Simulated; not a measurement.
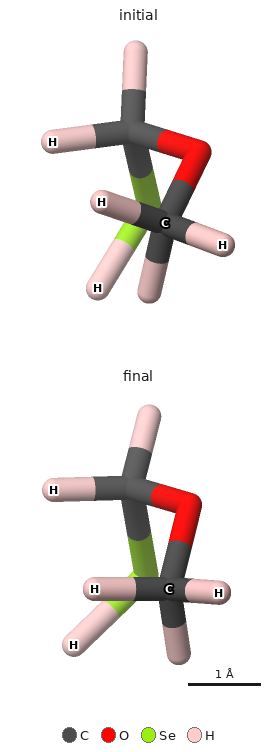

The structure of C2H6OSe (coarse preliminary run) before (top) and after (bottom) a relaxation, at one scale.

The picture is a stick view, seen from a free direction.

The start comes from a force field.

Computed with an electronic-structure code, RKS PBE-D4/def2-SVP. (force threshold 0.03 eV/Å; at most 200 steps)

What changed between the two?

Answer. The energy falls by 0.354 eV in 7 accepted moves (8 points after the start). Largest force component: 2.8 eV/Å at the start, 0.024 eV/Å at the end. The line search rejected the trial step at point 5 of the run, counted from 0. The atom that moves furthest after the best rigid fit is an H atom (0.42 Å). By element the largest moves are H 0.42 Å, O 0.22 Å, Se 0.18 Å, C 0.10 Å. Among the contacts that change: C–H 1.167 → 1.114 Å, C–O 1.361 → 1.412 Å, C–H 1.139 → 1.106 Å, C–Se 1.990 → 2.017 Å. Bond angles that change, for instance: H–C–H 103.0° → 109.6°, C–O–C 108.3° → 114.7°, H–C–H 103.5° → 109.1°. Among other motions, groups turn about C–O by about 25°.

Cost: the run behind this (10 atoms in its input) needed 8.5 s of wall time on 4 threads of Arm Neoverse V2. The command was `dft run in.yaml --threads 4 --pin off --events-out ev --progress --plain --max-ram 10444MiB`. The host was shared, and the program was a development build.
